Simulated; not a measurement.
# AlAs wire along [100], 14 atoms a period, H-terminated: bands under strain, part 3 of 4

Wanted: the relaxed geometry and the bands of the AlAs wire along [100], 14 atoms a period, H-terminated.

DFT PBE, plane waves, PAW; relaxation of a wire's period (the session's first sound run).

So far, band gap (eV): step 3 (the wire at its relaxed period) 3.09.

**4. Strain along the wire, period over the relaxed period 0.96, k-mesh 1×1×11**

This step: DFT PBE, plane waves, PAW; relaxation at a fixed period.

The period is set to 0.96 times the relaxed one and the atoms relax within it: strain changes bond lengths and angles, which shifts the bands against each other. Against the first PBE run of this kind, the mesh along the wire has 11 points against 14.

The cell differs from the one that the last finished run ended in (c 5.896 → 5.660 Å).

input.yaml reads:

```yaml
crystal:
  lattice:
    - [15.764, 0.0, 0.0]
    - [0.0, 15.764, 0.0]
    - [0.0, 0.0, 5.6598462355]
  atoms:
    - { symbol: Al, position: [0.263792381, 0.655146625, 0.928746022] }
    - { symbol: Al, position: [0.450331267, 0.456121353, 0.007328773] }
    - { symbol: Al, position: [0.636495168, 0.642124614, 0.039199335] }
    - { symbol: H, position: [0.317236789, 0.315897382, 0.117917343] }
    - { symbol: H, position: [0.414253015, 0.781953696, 0.166067601] }
    - { symbol: H, position: [0.181607014, 0.618351626, 0.048879849] }
    - { symbol: H, position: [0.694018904, 0.707193236, 0.17755262] }
    - { symbol: As, position: [0.371200412, 0.368329591, 0.279619063] }
    - { symbol: As, position: [0.355552456, 0.713031446, 0.254807091] }
    - { symbol: As, position: [0.54498658, 0.545196346, 0.256153743] }
    - { symbol: H, position: [0.203329386, 0.501941613, 0.384750266] }
    - { symbol: H, position: [0.538068889, 0.22846032, 0.315153141] }
    - { symbol: H, position: [0.703947973, 0.399863227, 0.349757093] }
    - { symbol: H, position: [0.305060829, 0.768320297, 0.416192314] }
    - { symbol: Al, position: [0.264899759, 0.443053137, 0.531319612] }
    - { symbol: Al, position: [0.464038138, 0.261894343, 0.478502179] }
    - { symbol: Al, position: [0.44646202, 0.623647114, 0.50473156] }
    - { symbol: Al, position: [0.634586269, 0.449786378, 0.49411603] }
    - { symbol: H, position: [0.606251678, 0.762689559, 0.587271058] }
    - { symbol: H, position: [0.783217624, 0.596117687, 0.654817511] }
    - { symbol: H, position: [0.230646463, 0.373991399, 0.707679765] }
    - { symbol: H, position: [0.40757398, 0.199059005, 0.627997802] }
    - { symbol: As, position: [0.358030509, 0.543128409, 0.762540099] }
    - { symbol: As, position: [0.536436176, 0.369234131, 0.739055953] }
    - { symbol: As, position: [0.54619287, 0.713736567, 0.740369392] }
    - { symbol: As, position: [0.713328495, 0.54576069, 0.770104805] }
    - { symbol: H, position: [0.260382528, 0.734451653, 0.759754309] }
    - { symbol: H, position: [0.501691982, 0.789719741, 0.843932388] }
    - { symbol: H, position: [0.597192878, 0.319760985, 0.889995639] }
    - { symbol: H, position: [0.769834846, 0.490117229, 0.915687647] }
kpoints:
  mp_grid: { grid: [1, 1, 11] }
  band_path: { path: ["Γ", Z], npoints: 90 }
scf:
  occupations: { method: fermi_dirac, width: 0.05 }
hamiltonian:
  xc: pbe
relax:
  max_steps: 40
  f_tol: 0.02
output:
  stress: true
```

Launch:

```
$ dft run input.yaml --threads 4 --pin off --max-ram 16384MiB --backend cpu --events-out ev --progress --plain --runs-dir out
```

Numbers of over 12 decimals in the logs are rounded to 6 here.

The log of the run:

```text
Warning: output.stress: scf.convergence.dr2_threshold = 1e-7 eV (the SCF's general default) is looser than the 3e-9 eV advised for a printed stress (1e-10 eV for each atom of the cell: 30). What an SCF threshold leaves in a stress goes as its square root, and in the free energy as the threshold itself, and one threshold admits the most on a small cell: [figures from the program's tests cut] Every solve of this run an [...]
[...]
Crystal: 30 atoms, lattice volume = 1406.493 Å³
Basis set: ecut = 420 eV, 27507 PW (Γ), exchange–correlation on 216×216×80 points (8 copies of the dense FFT grid, shifted against one another)
Bands: 101, of which v1, the nominal top of the filled ones, is band 71 counted from 1 (70 counted from 0)
Symmetry: 1 space group operations
[...]
k-points: 6 of 11 (time reversal used)
[...]
SCF iter   1: F=—  HF=-38009.922098 eV  |F-HF|=—  |Δ(HF+E_count)|=         —  Δρ=2.07e-3  dr2=4.52e-1  ethr=1.77e-3  ⟨swp⟩=7.0  Hψ=2814  notcnv=0  defer=40
[...]
SCF iter   6: F=-38009.812338 eV  HF=-38009.812338 eV  |F-HF|=2.18e-8  |Δ(HF+E_count)|=   1.70e-5  Δρ=1.49e-5  dr2=5.77e-6  ethr=7.04e-9  ⟨swp⟩=5.0  Hψ=1897  notcnv=0
SCF 1 converged in 6 iterations: F = -38009.812338 eV  dr2 = 5.77e-6
[...]
relax step   1: F+E_penalty+E_count = -38009.81233824 eV  Δ(F+E_penalty+E_count) = +0.000e0 eV  max|allowed force component| = 3.294e-1 eV/Å  Δτ_max = 0.0000 Å  (6 SCF iters, dr2 threshold 1.00e-5 eV, accepted)
[...]
SCF iter   6: F=-38009.953272 eV  HF=-38009.953272 eV  |F-HF|=1.38e-7  |Δ(HF+E_count)|=   7.87e-6  Δρ=8.65e-6  dr2=1.65e-6  ethr=4.78e-9  ⟨swp⟩=4.0  Hψ=1698  notcnv=0
SCF 2 converged in 6 iterations: F = -38009.953272 eV  dr2 = 1.65e-6
relax step   2: F+E_penalty+E_count = -38009.95327184 eV  Δ(F+E_penalty+E_count) = -1.409e-1 eV  max|allowed force component| = 1.591e-1 eV/Å  Δτ_max = 0.0994 Å  (6 SCF iters, dr2 threshold 6.78e-6 eV, accepted)
SCF iter   1: F=—  HF=-38009.983855 eV  |F-HF|=—  |Δ(HF+E_count)|=         —  Δρ=2.66e-3  dr2=7.36e-2  ethr=5.39e-4  ⟨swp⟩=3.0  Hψ=1044  notcnv=0  defer=141
[...]
SCF iter   6: F=-38009.968306 eV  HF=-38009.968306 eV  |F-HF|=1.60e-7  |Δ(HF+E_count)|=   2.08e-6  Δρ=5.04e-6  dr2=4.66e-7  ethr=1.11e-9  ⟨swp⟩=4.0  Hψ=1698  notcnv=0
SCF 3 converged in 6 iterations: F = -38009.968306 eV  dr2 = 4.66e-7
relax step   3: F+E_penalty+E_count = -38009.96830608 eV  Δ(F+E_penalty+E_count) = -1.503e-2 eV  max|allowed force component| = 4.400e-2 eV/Å  Δτ_max = 0.0639 Å  (6 SCF iters, dr2 threshold 1.58e-6 eV, accepted)
[...]
relax step   4: F+E_penalty+E_count = -38009.96847126 eV  Δ(F+E_penalty+E_count) = -1.652e-4 eV  max|allowed force component| = 5.562e-2 eV/Å  Δτ_max = 0.1383 Å  (8 SCF iters, accepted)
SCF iter   1: F=—  HF=-38009.982999 eV  |F-HF|=—  |Δ(HF+E_count)|=         —  Δρ=2.10e-3  dr2=4.34e-2  ethr=2.79e-4  ⟨swp⟩=3.0  Hψ=1044  notcnv=0  defer=141
[...]
SCF iter   7: F=-38009.974108 eV  HF=-38009.974108 eV  |F-HF|=1.81e-8  |Δ(HF+E_count)|=   8.12e-8  Δρ=1.22e-6  dr2=2.50e-8  ethr=7.04e-11  ⟨swp⟩=4.0  Hψ=1692  notcnv=0
SCF 5 converged in 7 iterations: F = -38009.974108 eV  dr2 = 2.50e-8
relax step   5: F+E_penalty+E_count = -38009.97410778 eV  Δ(F+E_penalty+E_count) = -5.637e-3 eV  max|allowed force component| = 1.819e-2 eV/Å  Δτ_max = 0.0678 Å  (7 SCF iters, accepted)
[...]
the band table was solved once a step of the walk had ended and its energy, with any forces and stress, was formed, with the checks that follow a solve (3910 applications of the Hamiltonian). They found nothing against the state; the energy, forces and stress were not computed again (output.eigenvalues in the input reference)
[...]
SCF converged after 7 iterations
Free energy (F): -38009.974108 eV
[...]
Internal energy: -38009.974108 eV  (E = F + TS)
E sigma→0 (E₀):  -38009.974108 eV
Fermi energy:    -1.559291 eV
[...]
--- Forces (eV/Å), atoms counted from 1 ---
  atom   1  Al    -0.01046339    -0.00057249     0.00258989
  atom   2  Al    -0.00543518    -0.00894995    -0.00587934
  atom   3  Al     0.00870790    -0.00637320     0.00348618
  atom   4  H      0.00501107    -0.00292713     0.00139810
  atom   5  H      0.00215645    -0.00544266     0.01023359
  atom   6  H      0.00046781     0.00118050    -0.00015726
  atom   7  H     -0.00508336    -0.00292594    -0.00188969
  atom   8  As     0.00676972     0.00447825    -0.00236406
  atom   9  As    -0.00643718     0.01120759    -0.00209987
  atom  10  As     0.01819131     0.01318375     0.00701142
  atom  11  H      0.00054929    -0.00523201     0.00881065
  atom  12  H      0.00005268    -0.00007619     0.00382948
  atom  13  H     -0.00273102     0.00014317     0.00071811
  atom  14  H      0.00645472     0.00491180    -0.01268115
  atom  15  Al    -0.00846435    -0.00003213     0.00366870
  atom  16  Al    -0.00143798    -0.00979648     0.00115682
  atom  17  Al    -0.00546420    -0.00980247     0.00510393
  atom  18  Al    -0.00085800    -0.00244243    -0.00311582
  atom  19  H     -0.00329251    -0.00878879     0.01164859
  atom  20  H     -0.00300008    -0.00417171     0.00295453
  atom  21  H      0.00586297     0.00383440     0.00094146
  atom  22  H      0.00167656     0.00196471    -0.00288550
  atom  23  As    -0.01130476     0.00770398    -0.00741325
  atom  24  As     0.00098126     0.01135832     0.00225729
  atom  25  As     0.00355003     0.01177178    -0.01611382
  atom  26  As     0.00218736     0.00021330    -0.00425618
  atom  27  H      0.00809641    -0.00379411     0.00131930
  atom  28  H     -0.00343235    -0.00187781    -0.00310879
  atom  29  H     -0.00002166    -0.00521366    -0.00095112
  atom  30  H     -0.00326476     0.00644282    -0.00422369
  max |Σ_I F_I| component: 2.48e-5 eV/Å
--- Stress (GPa, compression-positive) ---
       -0.014611      -0.000844      -0.003622
       -0.000860      -0.013572      -0.002506
       -0.003616      -0.002506       0.238115
  P = ⅓ Tr σ = 0.0700 GPa (0.700 kbar)
--- Band table (eV; the first three rows and the last of 6) ---
  k-point 0: bands = [... 67 lower, -3.5321, -3.3418, -3.1431, -3.1214, -0.0724, 0.2139, 0.3874, 0.4952, ... 26 higher]
  k-point 1: bands = [... 67 lower, -3.5406, -3.3406, -3.1617, -3.1272, -0.0103, 0.2334, 0.3883, 0.5175, ... 26 higher]
  k-point 2: bands = [... 67 lower, -3.5578, -3.3451, -3.2085, -3.1398, 0.1335, 0.2838, 0.4201, 0.5415, ... 26 higher]
  k-point 5: bands = [... 67 lower, -3.5633, -3.3619, -3.3406, -3.2521, 0.1174, 0.5343, 0.5958, 0.7641, ... 26 higher]
--- Relaxed structure (5 steps of the walk, 5 accepted, 0 SCFs on fresh bases) ---
  F+E_penalty+E_count = -38009.97410778 eV   max|allowed force component| = 1.819e-2 eV/Å
  atoms:
    - { symbol: Al, position: [0.257295, 0.654311, 0.933959] }
    - { symbol: Al, position: [0.449249, 0.456119, 0.00856469] }
    - { symbol: Al, position: [0.639665, 0.642970, 0.042478] }
    - { symbol: H, position: [0.318454, 0.314437, 0.103801] }
    - { symbol: H, position: [0.413299, 0.783650, 0.141720] }
    - { symbol: H, position: [0.178068, 0.617047, 0.072110] }
    - { symbol: H, position: [0.696791, 0.706146, 0.194552] }
    - { symbol: As, position: [0.370306, 0.364500, 0.282774] }
    - { symbol: As, position: [0.354510, 0.718133, 0.251403] }
    - { symbol: As, position: [0.544774, 0.546575, 0.258017] }
    - { symbol: H, position: [0.201576, 0.497499, 0.366971] }
    - { symbol: H, position: [0.535766, 0.223222, 0.304264] }
    - { symbol: H, position: [0.703636, 0.400847, 0.330211] }
    - { symbol: H, position: [0.309275, 0.777138, 0.421183] }
    - { symbol: Al, position: [0.262007, 0.441451, 0.530341] }
    - { symbol: Al, position: [0.464487, 0.257582, 0.481645] }
    - { symbol: Al, position: [0.445093, 0.626938, 0.507183] }
    - { symbol: Al, position: [0.636229, 0.448947, 0.492022] }
    - { symbol: H, position: [0.607381, 0.762079, 0.566490] }
    - { symbol: H, position: [0.786235, 0.594810, 0.642258] }
    - { symbol: H, position: [0.226185, 0.376330, 0.722664] }
    - { symbol: H, position: [0.410287, 0.195561, 0.645821] }
    - { symbol: As, position: [0.354746, 0.544209, 0.764483] }
    - { symbol: As, position: [0.538074, 0.367243, 0.741565] }
    - { symbol: As, position: [0.548991, 0.716958, 0.739108] }
    - { symbol: As, position: [0.717741, 0.545235, 0.770709] }
    - { symbol: H, position: [0.248280, 0.730064, 0.747344] }
    - { symbol: H, position: [0.510043, 0.795446, 0.849988] }
    - { symbol: H, position: [0.596737, 0.320750, 0.911239] }
    - { symbol: H, position: [0.775468, 0.491882, 0.925133] }
```

Run time: 6.5 min. Hardware: 4 threads of Arm Neoverse V1, shared host; peak memory 7.3 GiB; 26 min of CPU time.

Step by step:

| step | energy less that of the first step (eV) | largest force component (eV/Å) |
| --- | --- | --- |
| 1 | 0.0000 | 0.3294 |
| 2 | -0.1409 | 0.1591 |
| 3 | -0.1560 | 0.0440 |
| 4 | -0.1561 | 0.0556 |
| 5 | -0.1618 | 0.0182 |

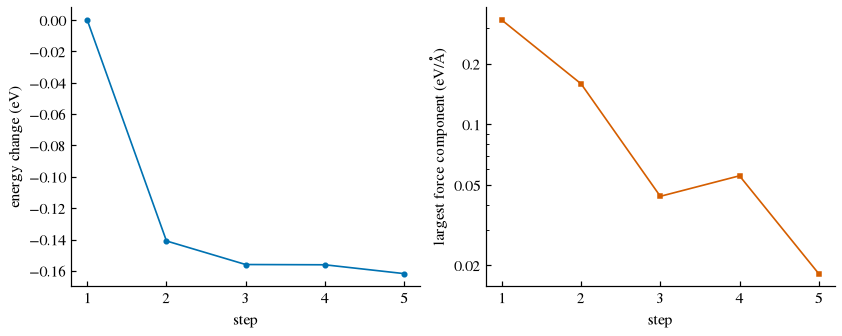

Energy and largest force along the relaxation.

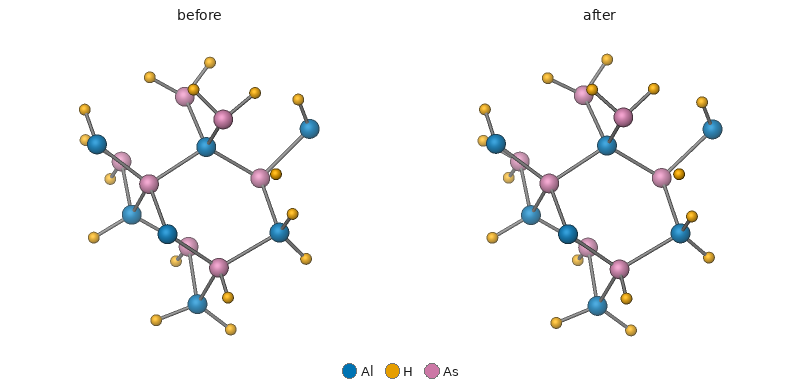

Before and after, at one scale. Bonds to atoms that aren't drawn are left out.

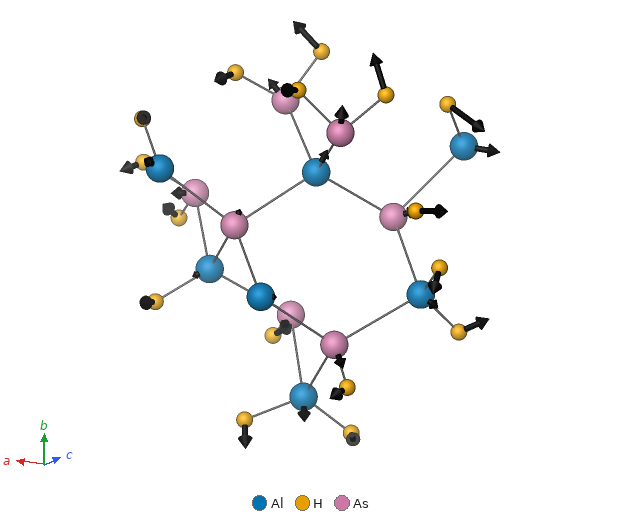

Displacements in the relaxation, exaggerated; the longest in the cell stands for 0.21 Å. Bonds to atoms that aren't drawn are left out.

The atoms that moved most (Å):

| atom | dx | dy | dz | length |
| --- | --- | --- | --- | --- |
| H27 | -0.191 | -0.069 | -0.070 | 0.215 |
| H28 | 0.132 | 0.090 | 0.034 | 0.163 |
| H14 | 0.066 | 0.139 | 0.028 | 0.157 |
| H6 | -0.056 | -0.021 | 0.131 | 0.144 |
| H5 | -0.015 | 0.027 | -0.138 | 0.141 |
| H11 | -0.028 | -0.070 | -0.101 | 0.126 |
| H22 | 0.043 | -0.055 | 0.101 | 0.123 |
| H29 | -0.007 | 0.016 | 0.120 | 0.121 |

Final coordinates:

```xyz
30
Lattice="15.7640 0.0000 0.0000 0.0000 15.7640 0.0000 0.0000 0.0000 5.6598" Properties=species:S:1:pos:R:3
Al    4.0560   10.3146    5.2861
Al    7.0820    7.1903    0.0485
Al   10.0837   10.1358    0.2404
H     5.0201    4.9568    0.5875
H     6.5153   12.3535    0.8021
H     2.8071    9.7271    0.4081
H    10.9842   11.1317    1.1011
As    5.8375    5.7460    1.6005
As    5.5885   11.3206    1.4229
As    8.5878    8.6162    1.4603
H     3.1776    7.8426    2.0770
H     8.4458    3.5189    1.7221
H    11.0921    6.3190    1.8689
H     4.8754   12.2508    2.3838
Al    4.1303    6.9590    3.0016
Al    7.3222    4.0605    2.7260
Al    7.0164    9.8831    2.8706
Al   10.0295    7.0772    2.7848
H     9.5748   12.0134    3.2062
H    12.3942    9.3766    3.6351
H     3.5656    5.9325    4.0902
H     6.4678    3.0828    3.6552
As    5.5922    8.5789    4.3269
As    8.4822    5.7892    4.1971
As    8.6543   11.3021    4.1832
As   11.3145    8.5951    4.3621
H     3.9139   11.5087    4.2299
H     8.0403   12.5394    4.8108
H     9.4070    5.0563    5.1575
H    12.2245    7.7540    5.2361
```

This step gave:

```yaml
band_gap: 3.049 eV
```

The electronic bands at the labelled points (eV, zero at the Fermi level; v1 is the highest filled band, c1 the lowest empty one):

| point | v4 | v3 | v2 | v1 | c1 | c2 | c3 | c4 |
| --- | --- | --- | --- | --- | --- | --- | --- | --- |
| Γ | -1.97 | -1.78 | -1.58 | -1.56 | 1.49 | 1.77 | 1.95 | 2.05 |
| Z | -2.00 | -1.80 | -1.79 | -1.70 | 1.67 | 2.10 | 2.16 | 2.32 |

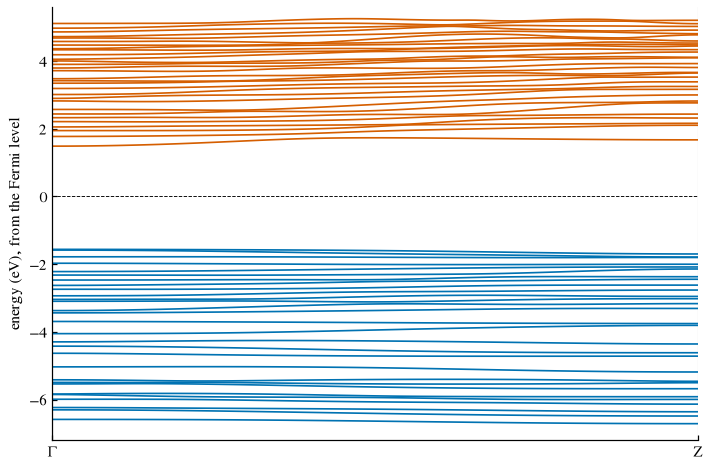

Electronic bands along the path; lines of filled and empty bands in two colours.

The gap is 3.05 eV, against 3.09 eV under PBE at the relaxed period.

**5. At a strained period, period over the relaxed period 0.98, k-mesh 1×1×11**

The period is set to 0.98 times the relaxed one and the atoms relax within it: strain changes bond lengths and angles, which shifts the bands against each other. Against the first PBE run of this kind, the mesh along the wire has 11 points against 14.

The cell differs from the one that the last finished run ended in (c 5.660 → 5.778 Å).

input.yaml, as its differences from that of step 4:

```diff
@@ -4,3 +4,3 @@
     - [0.0, 15.764, 0.0]
-    - [0.0, 0.0, 5.6598462355]
+    - [0.0, 0.0, 5.7777596988]
   atoms:
```

The log of the run:

```text
[...]
Crystal: 30 atoms, lattice volume = 1435.795 Å³
Basis set: ecut = 420 eV, 28107 PW (Γ), exchange–correlation on 216×216×80 points (8 copies of the dense FFT grid, shifted against one another)
Bands: 101, of which v1, the nominal top of the filled ones, is band 71 counted from 1 (70 counted from 0)
Symmetry: 1 space group operations
[...]
- { symbol: As, position: [0.356493, 0.543804, 0.763526] }
    - { symbol: As, position: [0.537270, 0.368182, 0.740273] }
    - { symbol: As, position: [0.547707, 0.715299, 0.740031] }
    - { symbol: As, position: [0.715541, 0.545441, 0.770225] }
    - { symbol: H, position: [0.253623, 0.732104, 0.754151] }
    - { symbol: H, position: [0.505426, 0.792037, 0.848591] }
    - { symbol: H, position: [0.596947, 0.320196, 0.900650] }
    - { symbol: H, position: [0.772718, 0.490938, 0.920005] }
[key lines of the parts left out:]
SCF converged after 6 iterations
Free energy (F): -38010.008189 eV
Fermi energy:    -1.622195 eV
P = ⅓ Tr σ = 0.0382 GPa (0.382 kbar)
```

It took 6.6 min on 4 threads; peak memory 7.4 GiB; 26 min of CPU time.

Step by step:

| step | energy less that of the first step (eV) | largest force component (eV/Å) |
| --- | --- | --- |
| 1 | 0.0000 | 0.1632 |
| 2 | -0.0347 | 0.0853 |
| 3 | -0.0386 | 0.0215 |
| 4 | -0.0393 | 0.0271 |
| 5 | -0.0400 | 0.0153 |

The atoms that moved most (Å):

| atom | dx | dy | dz | length |
| --- | --- | --- | --- | --- |
| H27 | -0.107 | -0.037 | -0.032 | 0.117 |
| H14 | 0.035 | 0.069 | 0.018 | 0.079 |
| H6 | -0.027 | -0.022 | 0.071 | 0.079 |
| H28 | 0.059 | 0.037 | 0.027 | 0.074 |
| H5 | -0.009 | 0.013 | -0.069 | 0.071 |
| H21 | -0.048 | 0.029 | 0.036 | 0.067 |
| H11 | -0.003 | -0.022 | -0.058 | 0.062 |
| H29 | -0.004 | 0.007 | 0.062 | 0.062 |

The relaxed structure:

```xyz
30
Lattice="15.7640 0.0000 0.0000 0.0000 15.7640 0.0000 0.0000 0.0000 5.7778" Properties=species:S:1:pos:R:3
Al    4.1050   10.3178    5.3846
Al    7.0908    7.1903    0.0452
Al   10.0612   10.1279    0.2359
H     5.0109    4.9682    0.6424
H     6.5217   12.3398    0.8902
H     2.8360    9.7253    0.3530
H    10.9646   11.1377    1.0758
As    5.8454    5.7770    1.6255
As    5.5964   11.2800    1.4651
As    8.5908    8.6039    1.4843
H     3.2027    7.8906    2.1648
H     8.4662    3.5643    1.7851
H    11.0931    6.3072    1.9640
H     4.8436   12.1808    2.4228
Al    4.1535    6.9783    3.0638
Al    7.3208    4.0945    2.7706
Al    7.0296    9.8574    2.9221
Al   10.0172    7.0818    2.8489
H     9.5647   12.0280    3.3405
H    12.3696    9.3859    3.7451
H     3.5876    5.9248    4.1243
H     6.4510    3.1069    3.6739
As    5.6198    8.5725    4.4115
As    8.4695    5.8040    4.2771
As    8.6341   11.2760    4.2757
As   11.2798    8.5983    4.4502
H     3.9981   11.5409    4.3573
H     7.9675   12.4857    4.9030
H     9.4103    5.0476    5.2037
H    12.1811    7.7391    5.3156
```

The gap is 3.07 eV, against 3.09 eV under PBE at the relaxed period.

(Part 3 of 4 ends here.)

[Logs are printed without paths, hosts, clocks, repeated set-up lines and the standing remarks that a program may print on its own settings, such as how far it seeks lower states.]

[Hosts, paths, dates, database ids (printed as entryN), source tags and the programs' standing remarks are cut or masked in the printed files.]
